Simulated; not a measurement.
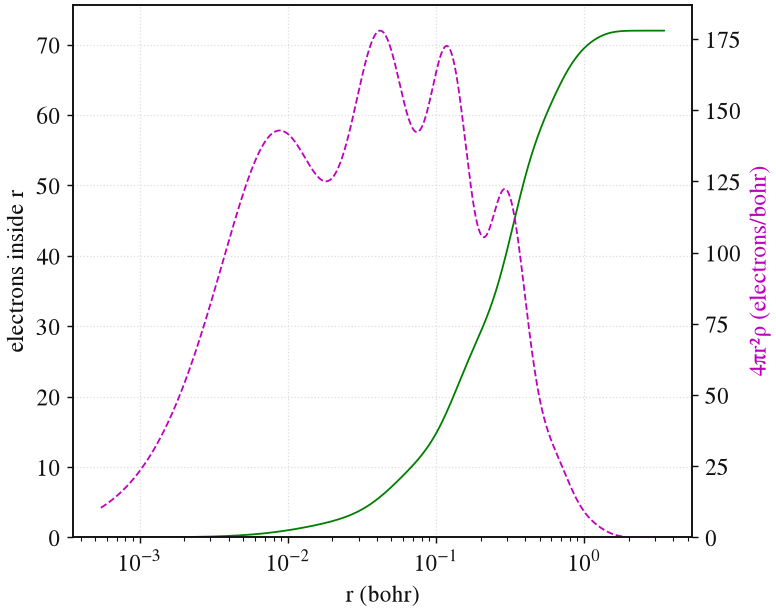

System: U²⁰⁺ (Z = 92, 72 electrons), configuration [Xe] 4f14 5d2 6s2 (open shells shared over both j by 2j + 1). The calculation used the in-house radial solver at this level: Dirac Kohn-Sham, PBE, spin-unpolarised, spherical densities, point nucleus.

The plot shows the number of electrons inside radius r (solid) and the radial density 4πr²ρ (dashed).

Q: Read the plot.

Answer: The count levels off at 72 electrons. Half of them lie within 0.262 bohr, 90 % within 0.705 bohr and 99 % within 1.32 bohr. The radial density has minima at 0.0180, 0.0743 and 0.210 bohr, where the count stands at 2.1, 10.9 and 30.3; these part the shells that the density resolves.

The run behind this took 0.23 s (wall time) on one thread (processor not recorded).
